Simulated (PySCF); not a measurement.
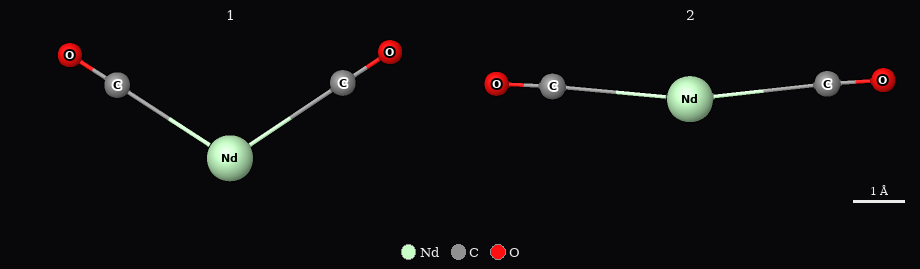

Two geometries of NdC₂O₂ (charge +3), drawn at one scale. One is the start of a relaxation, the other its converged end. Style: ball-and-stick. Shown face on.

The calculation used RKS PBE0, Nd lcecp-1-SVP with ECP49, C def2-SVP, O def2-SVP; non-relativistic Hamiltonian with scalar-relativistic core potentials; density fitting (PySCF). Set-up: symmetry kept (C2v).

Which of the two is the end point?

Answer. Structure 1 is the relaxed one. The start is a saddle point found before, displaced along its imaginary mode. The largest move after the best rigid fit is that of the Nd atom, 1.16 Å. Largest moves by element: Nd 1.16 Å, O 0.87 Å, C 0.49 Å. Near-neighbour distances that change, for instance: C–Nd 2.734 → 2.671 Å. Among the angles between lasting bonds that change: C–Nd–C 168.4° → 113.6°. The energy falls by 3.62 kcal/mol in 19 geometry steps. The largest force component goes from 0.25 to 0.0095 eV/Å. The forces were under the threshold at step 17 (counted from 0), but the run went on from there. Cost: 55 s on 2 threads of Arm Neoverse V1 (shared host), peak memory 0.98 GiB.
